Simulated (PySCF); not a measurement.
**Polarizability calculation of GeH₂F**

System: GeH₂F, multiplicity 2.
Method: PBE/cc-pVDZ, UKS (PySCF 2.14.0).

The geometry comes from this level: PBE0-D4/def2-TZVP.

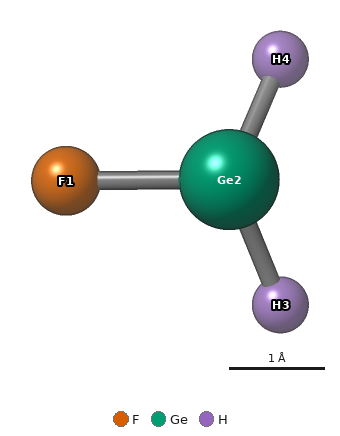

Figure 1. The structure as given in the input (ball-and-stick view, seen on its broad side; atoms are numbered from 1 in the order of the input). Sticks mark near contacts.

The input (input.py):
```python
import numpy
from pyscf import gto, dft
from pyscf.prop.polarizability import uks

molecule = gto.Mole()
molecule.atom = [
    ('F', (0.138200, -0.585400, 1.442000)),
    ('Ge', (0.305700, -0.223200, -0.257100)),
    ('H', (-1.078800, -0.527800, -0.882000)),
    ('H', (0.690400, 1.276000, -0.323100)),
]
molecule.charge = 0
molecule.basis = 'cc-pvdz'
molecule.verbose = 3
molecule.max_memory = 40
molecule.spin = 1
molecule.build()

ks = dft.UKS(molecule)
ks.xc = 'pbe'
ks.conv_tol = 1e-08
ks.grids.level = 4
ks.max_cycle = 60
ks.direct_scf_tol = 1e-08
ks.kernel()

e_tot = ks.e_tot
print('E(%s) = %.9f' % ('PBE', e_tot))
pol = uks.Polarizability(ks)
alpha = pol.polarizability()
print('isotropic polarizability %.4f bohr^3' % (numpy.trace(alpha) / 3))
alpha_w = pol.polarizability_with_freq(freq=0.0774)
```

Hardware: 1 thread of Arm Neoverse V1, 24 GiB of memory available, shared host.

Run as:
```bash
OMP_NUM_THREADS=1 python input.py
```

What the program printed:
```
WARN: HOMO -0.181030283231812 >= LUMO -0.181030283231809

converged SCF energy = -2177.57889584724  <S^2> = 0.75097518  2S+1 = 2.0009749
E(PBE) = -2177.578895847
isotropic polarizability 26.9348 bohr^3
```

Results in brief:

```json
{"quantity": "outcome", "value": "converged"}
{"quantity": "total energy", "value": "−2177.578896 hartree"}
{"quantity": "basis functions", "value": "51"}
{"quantity": "⟨S²⟩", "value": "0.751"}
{"quantity": "dipole moment", "value": "1.75 D"}
{"quantity": "wall time", "value": "73 s"}
{"quantity": "peak memory", "value": "0.35 GiB"}
```
